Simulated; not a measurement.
# Band structure of GaN

Two layers of GaN, a = 3.211 Å in the plane. These bands were calculated with the PBE functional (a plane-wave cutoff of 420 eV and 9 × 9 × 1 k-points). Dots are the computed points. Zero is the top of the valence band.

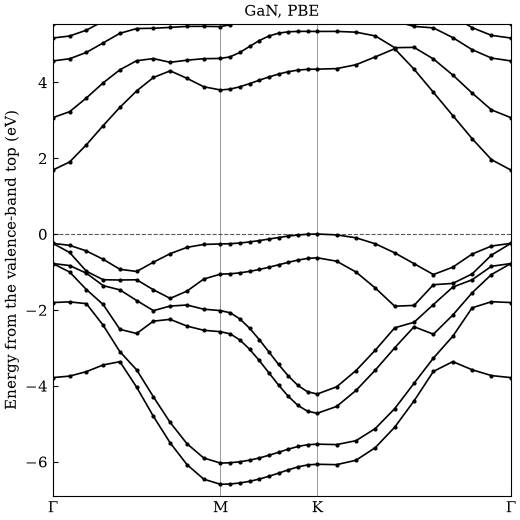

Along this path the valence-band top lies at K and the conduction-band bottom at Γ. That makes an indirect gap of 1.69 eV. Vertical transitions start at 1.93 eV, at Γ. The top valence bands (6 of them) reach down to −6.6 eV. PBE as a rule gives too small a gap, so the measured one is probably larger.

Run time: 8.1 s on 4 threads of Arm Neoverse N1, shared host (SCF and bands, PBE, GaN, 4 atoms, k-mesh 9×9×1, cutoff 420 eV).
